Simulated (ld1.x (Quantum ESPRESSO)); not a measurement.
# A PAW potential for vanadium, from input to tests, part 2 of 2

Task: generate the file, and judge it by its errors in other configurations, its logarithmic derivatives, its ghosts and its cutoff.

ld1.x (Quantum ESPRESSO) 7.5; PBEsol, scalar-relativistic. The steps go on from the part before.

## (3) Configuration tests

The input, V.test.in:

```
 &input
   title='V', zed=23., rel=1, dft='PBESOL', iswitch=2,
   config='[Ar] 3d3 4s2 4p0'
 /
 &test
   file_pseudo='V.UPF', nconf=8,
   configts(1)='3s2 3p6 3d3 4s2 4p0',
   configts(2)='3s2 3p6 3d3 4s1 4p0',
   configts(3)='3s2 3p6 3d3 4s0 4p0',
   configts(4)='3s2 3p6 3d2 4s0 4p0',
   configts(5)='3s2 3p6 3d4 4s1 4p0',
   configts(6)='3s2 3p6 3d3 4s1.5 4p0',
   configts(7)='3s2 3p6 3d2 4s2 4p0',
   configts(8)='3s2 3p6 3d3 4s0 4p2'
 /
```

The run is started by

```sh
$ ld1.x < V.test.in > V.test.out
```

V.test.out, the pseudopotential blocks, each with the warnings that came before it:

```text
     Warning: n=3, l=1 expected 1 nodes, found 0
     ---------------------- Testing the pseudopotential ----------------------

     V
     scalar relativistic calculation

     atomic number is 23.00   valence charge is 13.00
     dft =SLA  PW   PSX  PSC   lsd =0 sic =0 latt =0  beta=0.20 tr2=1.0E-14
     mesh =1181 r(mesh) = 100.93793 xmin = -7.00 dx = 0.01250

     n l     nl             e AE (Ry)        e PS (Ry)    De AE-PS (Ry)
     1 0     3S   1( 2.00)       -5.14744       -5.14741       -0.00003
     2 1     3P   1( 6.00)       -3.23003       -3.23000       -0.00004
     3 2     3D   1( 3.00)       -0.38100       -0.38098       -0.00002
     2 0     4S   1( 2.00)       -0.34660       -0.34660       -0.00000
     3 1     4P   1( 0.00)       -0.10476       -0.10476        0.00000

     eps = 3.7E-16  iter =  8

     Etot =   -1895.971570 Ry,    -947.985785 Ha,  -25796.007356 eV
     Etotps =  -211.342320 Ry,    -105.671160 Ha,   -2875.458750 eV

     Ekin =     166.520470 Ry,      83.260235 Ha,    2265.626420 eV
     Encl =    -406.165775 Ry,    -203.082887 Ha,   -5526.166891 eV
     Ehrt =     116.438529 Ry,      58.219265 Ha,    1584.226894 eV
     Ecxc =     -88.135545 Ry,     -44.067772 Ha,   -1199.145173 eV
     (Ecc =      -5.229515 Ry,      -2.614757 Ha,     -71.151174 eV)

     ---------------------- End of pseudopotential test ----------------------

     Warning: n=2, l=1 expected 0 nodes, found 1
     ---------------------- Testing the pseudopotential ----------------------

     V
     scalar relativistic calculation

     atomic number is 23.00   valence charge is 13.00
     dft =SLA  PW   PSX  PSC   lsd =0 sic =0 latt =0  beta=0.20 tr2=1.0E-14
     mesh =1181 r(mesh) = 100.93793 xmin = -7.00 dx = 0.01250

     n l     nl             e AE (Ry)        e PS (Ry)    De AE-PS (Ry)
     1 0     3S   1( 2.00)       -5.70658       -5.70781        0.00123
     2 1     3P   1( 6.00)       -3.78986       -3.79428        0.00442
     3 2     3D   1( 3.00)       -0.93007       -0.93173        0.00166
     2 0     4S   1( 1.00)       -0.80127       -0.79971       -0.00157
     3 1     4P   1( 0.00)       -0.50029       -0.50029        0.00000

     eps = 3.0E-15  iter = 23

     Etot =   -1895.401986 Ry,    -947.700993 Ha,  -25788.257764 eV
     Etotps =  -210.773430 Ry,    -105.386715 Ha,   -2867.718611 eV
     dEtot_ae =       0.569584 Ry
     dEtot_ps =       0.568890 Ry,   Delta E=       0.000695 Ry

     Ekin =     165.759853 Ry,      82.879927 Ha,    2255.277697 eV
     Encl =    -398.247042 Ry,    -199.123521 Ha,   -5418.427047 eV
     Ehrt =     109.494678 Ry,      54.747339 Ha,    1489.750982 eV
     Ecxc =     -87.780919 Ry,     -43.890459 Ha,   -1194.320242 eV
     (Ecc =      -5.229515 Ry,      -2.614757 Ha,     -71.151174 eV)

     ---------------------- End of pseudopotential test ----------------------

     ---------------------- Testing the pseudopotential ----------------------

     V
     scalar relativistic calculation

     atomic number is 23.00   valence charge is 13.00
     dft =SLA  PW   PSX  PSC   lsd =0 sic =0 latt =0  beta=0.20 tr2=1.0E-14
     mesh =1181 r(mesh) = 100.93793 xmin = -7.00 dx = 0.01250

     n l     nl             e AE (Ry)        e PS (Ry)    De AE-PS (Ry)
     1 0     3S   1( 2.00)       -6.35983       -6.36261        0.00277
     2 1     3P   1( 6.00)       -4.44263       -4.44728        0.00466
     3 2     3D   1( 3.00)       -1.56314       -1.56483        0.00170
     2 0     4S   1( 0.00)       -1.29150       -1.29084       -0.00066
     3 1     4P   1( 0.00)       -0.93631       -0.93631        0.00000

     eps = 1.2E-15  iter = 15

     Etot =   -1894.358087 Ry,    -947.179044 Ha,  -25774.054802 eV
     Etotps =  -209.731262 Ry,    -104.865631 Ha,   -2853.539191 eV
     dEtot_ae =       1.613483 Ry
     dEtot_ps =       1.611058 Ry,   Delta E=       0.002425 Ry

     Ekin =     164.587109 Ry,      82.293554 Ha,    2239.321694 eV
     Encl =    -388.898729 Ry,    -194.449364 Ha,   -5291.236757 eV
     Ehrt =     102.019972 Ry,      51.009986 Ha,    1388.052425 eV
     Ecxc =     -87.439614 Ry,     -43.719807 Ha,   -1189.676553 eV
     (Ecc =      -5.229515 Ry,      -2.614757 Ha,     -71.151174 eV)

     ---------------------- End of pseudopotential test ----------------------

     BEWARE! Errors in PS-KS equations
     Warning: n=1, l=0 expected 0 nodes, found 1
     Warning: n=2, l=0 expected 1 nodes, found 2
     Warning: n=3, l=2 expected 0 nodes, found 1
     ---------------------- Testing the pseudopotential ----------------------

     V
     scalar relativistic calculation

     atomic number is 23.00   valence charge is 13.00
     dft =SLA  PW   PSX  PSC   lsd =0 sic =0 latt =0  beta=0.20 tr2=1.0E-14
     mesh =1181 r(mesh) = 100.93793 xmin = -7.00 dx = 0.01250

     n l     nl             e AE (Ry)        e PS (Ry)    De AE-PS (Ry)
     1 0     3S   1( 2.00)       -7.61131       -7.61131        0.00000
     2 1     3P   1( 6.00)       -5.67140       -1.83689       -3.83452  !
     3 2     3D   1( 2.00)       -2.71285       -3.18256        0.46971  !
     2 0     4S   1( 0.00)       -2.01921       -2.01921        0.00000
     3 1     4P   1( 0.00)       -1.58483       -1.58483        0.00000

     eps = 8.8E-17  iter = 19

     Etot =   -1892.237664 Ry,    -946.118832 Ha,  -25745.204971 eV
     Etotps =  -100.568960 Ry,     -50.284480 Ha,   -1368.310406 eV
     dEtot_ae =       3.733906 Ry
     dEtot_ps =     110.773360 Ry,   Delta E=    -107.039454 Ry

     Ekin =     -32.609061 Ry,     -16.304531 Ha,    -443.668884 eV
     Encl =       0.000000 Ry,       0.000000 Ha,       0.000000 eV
     Ehrt =       0.000000 Ry,       0.000000 Ha,       0.000000 eV
     Ecxc =     -67.959898 Ry,     -33.979949 Ha,    -924.641522 eV
     (Ecc =      -5.229515 Ry,      -2.614757 Ha,     -71.151174 eV)

     ---------------------- End of pseudopotential test ----------------------
```

5 tests gave no usable energy difference (3s2 3p6 3d2 4s0 4p0; 3s2 3p6 3d4 4s1 4p0; 3s2 3p6 3d3 4s1.5 4p0; 3s2 3p6 3d2 4s2 4p0; others); the test run stopped with "negative rho".

The tests as a table, with energies relative to 3s2 3p6 3d3 4s2 4p0. A star marks tests that logged a warning.

| valence configuration | charge | ΔE all-electron (eV) | error AE − PS (meV) |
| --- | --- | --- | --- |
| 3s2 3p6 3d3 4s1 4p0 * | +1 | 7.750 | +9.5 |
| 3s2 3p6 3d3 4s0 4p0 | +2 | 21.953 | +33 |

## (4) Scattering by logarithmic derivatives

Taken from the files of the generation run. The phase is arctan(r·u′/u) with u = r·R, unwrapped, with energies in Ry. A pole is an energy at which the radial function vanishes at the test radius. The pseudo phase is shifted by a multiple of π to meet the all-electron one at the reference energy. Levels narrower than the energy grid can be missing from the poles. Left out: s, where the overlap operator is not positive , so their phases aren't trusted. The last column is the largest difference on the grid between −1 and +1 Ry.

| channel | radius (bohr) | reference (Ry) | poles AE | poles PS | window around the reference with phases within 0.05 rad (Ry) | largest difference near zero (rad) |
| --- | --- | --- | --- | --- | --- | --- |
| p | 3.27 | -0.10 | -3.23, 1.37 | -3.23, 1.33 | below 2.7 | 0.005 |
| d | 3.27 | -0.38 | -0.29, 2.61 | -0.29, 2.62 | below 4.4 | 0.000 |

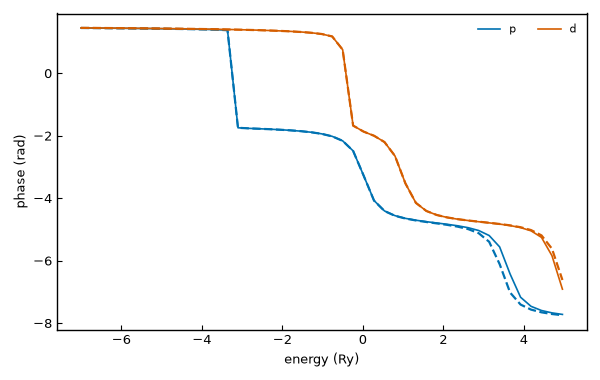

All-electron (solid) and pseudo (dashed) phases against energy.

## (5) Plane-wave convergence, by spherical Bessel functions

This step uses the generator's waves and projectors in a separate script. Basis: spherical Bessel functions vanishing at 20 bohr, q² up to the cutoff; potential fixed at the reference.

No cutoffs are read. The overlap operator is not positive in s (lowest eigenvalue -0.049), so the test is not defined there. The ghost test is not conclusive.

## (6) Summary of results

This closing draws on all 2 parts.

| quantity | value |
| --- | --- |
| cutoffs | not determined |
| bound ghosts | not determined |
| largest test error (AE − PS) | +33 meV, for 3s2 3p6 3d3 4s0 4p0 (5 tests unsolved) |
| largest phase difference near zero energy, channels read | 0.005 rad |
| lowest eigenvalue of the overlap (Bessel basis) | -0.049 (s) |

What this shows: The overlap operator is not positive definite in s, so a plane-wave run would break down once the basis is large enough. The worst unpolarised test, 3s2 3p6 3d3 4s0 4p0, is off by 33 meV on 22.0 eV; by total energies transferability rates as fair where solved. The test run broke off, so later configurations gave nothing; the verdict rests on few tests. No cutoffs are read. Ghosts could not be judged. Near zero energy the phases of the channels with partial waves that could be evaluated agree within 0.005 rad. All of this concerns the isolated atom, not yet a solid.

Timing: the calculation behind this took 1.6 s of wall time on one thread of Arm Neoverse V2. The machine was shared with other jobs.
